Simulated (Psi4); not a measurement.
# C3H2O (SMILES O=c1cc1): a first try and a second

Aim: the vertical excitations of C3H2O at CIS/6-31G* (DKH3, density fitting, Cartesian functions, save jk yes, triplets also).

The calculation is run with Psi4 1.11.

## 1. The molecule

C3H2O has 6 atoms, charge 0, and is taken as a singlet. SMILES: `O=c1cc1`. The shape is that of a GFN2-xTB optimisation.

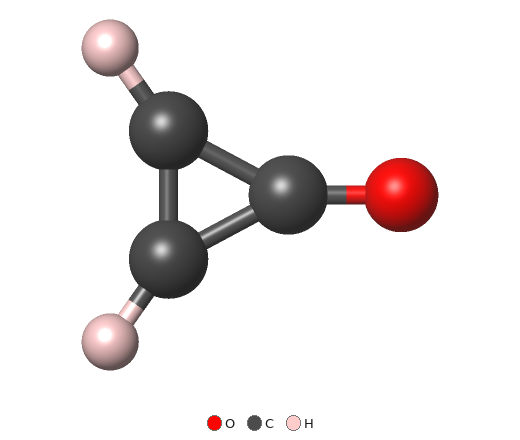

Viewed from a chosen angle; oxygen red, carbon dark grey, hydrogen pink.

## 2. Try one

The input, calc.py:

```python
import psi4

psi4.set_memory(10000000)
psi4.set_num_threads(1)
psi4.set_output_file('output.dat', False)

m = psi4.geometry("""
0 1
O
C 1 1.189247
C 2 1.431071 1 151.91603
C 3 1.349176 2 61.8912 1 179.92603
H 3 1.067486 4 144.78512 2 -179.97915
H 4 1.067478 3 144.78983 5 0.04596
symmetry c1
""")

psi4.set_options(dict(basis='6-31G*', reference='rhf', save_jk=True, relativistic='dkh', dkh_order=3))

from psi4.driver.procrouting.response.scf_response import tdscf_excitations
energy_value, wavefunction = psi4.energy("scf", return_wfn=True)
states = tdscf_excitations(wavefunction, states=5, tda=True, triplets='also')
for k, s in enumerate(states, 1):
    print(f"root {k}: {s['EXCITATION ENERGY'] * 27.211386:.4f} eV  f = {s['OSCILLATOR STRENGTH (LEN)']:.4f}  {s['SYMMETRY']}")
print('E =', round(energy_value, 9))
for k, v in sorted(psi4.core.scalar_variables().items()):
    print(f'{k:45s} {v:18.10f}')
```

Command:

```sh
python calc.py
```

stdout:

```text
psi4.driver.p4util.exceptions.ValidationError: set_memory(): Requested 9.54 MiB (10.0 MB); minimum 250 MiB (263 MB). Please, sir, I want some more.
```

Wall time 0.68 s (1 thread of Intel Xeon 6975P-C (Granite Rapids), shared host); peak memory 0.13 GiB.

## 3. Reading the log

The program refused the input.

The telling line is `psi4.driver.p4util.exceptions.ValidationError: set_memory(): Requested 9.54 MiB`. What is wrong: too little memory is allowed.

## 4. Try two

calc.py, as its differences from that of step 2:

```diff
@@ -2,3 +2,3 @@
 
-psi4.set_memory(10000000)
+psi4.set_memory('1600 MB')
 psi4.set_num_threads(1)
@@ -6,3 +6,3 @@
 
-m = psi4.geometry("""
+geom = psi4.geometry("""
 0 1
@@ -20,3 +20,3 @@
 from psi4.driver.procrouting.response.scf_response import tdscf_excitations
-energy_value, wavefunction = psi4.energy("scf", return_wfn=True)
+energy_value, wavefunction = psi4.energy("hf", return_wfn=True)
 states = tdscf_excitations(wavefunction, states=5, tda=True, triplets='also')
```

Command:

```sh
python calc.py
```

output.dat, shortened:

```text
[...]
   @DF-RHF iter   2:  -189.58578476404747   -4.33632e-02   5.01639e-03 DIIS/ADIIS
[...]
   @DF-RHF iter   8:  -189.62295199043118   -1.81124e-07   8.28247e-07 DIIS
[...]
  @DF-RHF Final Energy:  -189.62295199043118
[...]
                                    Excitation Energy         Total Energy        Oscillator Strength             Rotatory Strength
[...]
Excited State    1 (3 A):   0.16607 au   274.35 nm f = 0.0000
[...]
Excited State    2 (3 A):   0.19652 au   231.85 nm f = 0.0000
[...]
Excited State    3 (1 A):   0.22217 au   205.09 nm f = 0.0028
[...]
Excited State    4 (1 A):   0.24461 au   186.27 nm f = 0.0000
[...]
Excited State    5 (1 A):   0.29555 au   154.16 nm f = 0.1463
[...]
**********                               WARNING                                **********
**********       The names of excited state variables changed between 1.5       **********
[...]
```

Standard output:

```text
root 1: 4.5191 eV  f = 0.0000  A
root 2: 5.3476 eV  f = 0.0000  A
root 3: 6.0455 eV  f = 0.0028  A
root 4: 6.6563 eV  f = 0.0000  A
root 5: 8.0424 eV  f = 0.1463  A
E = -189.62295199
CURRENT ENERGY                                   -189.6229519904
CURRENT REFERENCE ENERGY                         -189.6229519904
DD SOLVATION ENERGY                                 0.0000000000
HF KINETIC ENERGY                                 189.2507704272
HF POTENTIAL ENERGY                              -378.8737224176
HF TOTAL ENERGY                                  -189.6229519904
HF VIRIAL RATIO                                     2.0019666053
NUCLEAR REPULSION ENERGY                           96.0287258927
ONE-ELECTRON ENERGY                              -447.4413683572
PCM POLARIZATION ENERGY                             0.0000000000
PE ENERGY                                           0.0000000000
SCF ITERATION ENERGY                             -189.6229519904
SCF ITERATIONS                                      8.0000000000
SCF TOTAL ENERGY                                 -189.6229519904
TWO-ELECTRON ENERGY                               161.7896904741
```

Wall time 1.6 s (1 thread of Intel Xeon 6975P-C (Granite Rapids), shared host); peak memory 0.21 GiB.

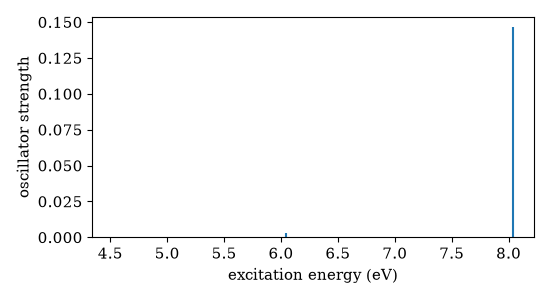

Vertical excitations as sticks.

The roots found:

| excited state | energy (eV) | strength | label |
| --- | --- | --- | --- |
| 1 | 4.519 | 0.0000 | A 3 |
| 2 | 5.348 | 0.0000 | A 3 |
| 3 | 6.045 | 0.0028 | A 1 |
| 4 | 6.656 | 0.0000 | A 1 |
| 5 | 8.042 | 0.1463 | A 1 |

## 5. Summary of results

Level: CIS/6-31G* (DKH3, density fitting, Cartesian functions, save jk yes, triplets also).

| quantity | value |
| --- | --- |
| ground-state or mean-field energy | -189.62295 Eh |
| dipole moment (Hartree–Fock density) | 4.63 D |
| HOMO energy (Hartree–Fock orbitals) | -10.49 eV |
| LUMO energy (Hartree–Fock orbitals) | 3.40 eV |
| HOMO–LUMO gap (Hartree–Fock orbitals) | 13.89 eV |
| lowest excitation energy | 4.52 eV |

What this shows: The brightest of the 5 transitions from the ground state lies at 8.04 eV (154 nm, f = 0.146); the lowest, at 4.52 eV, has f = 0.000.
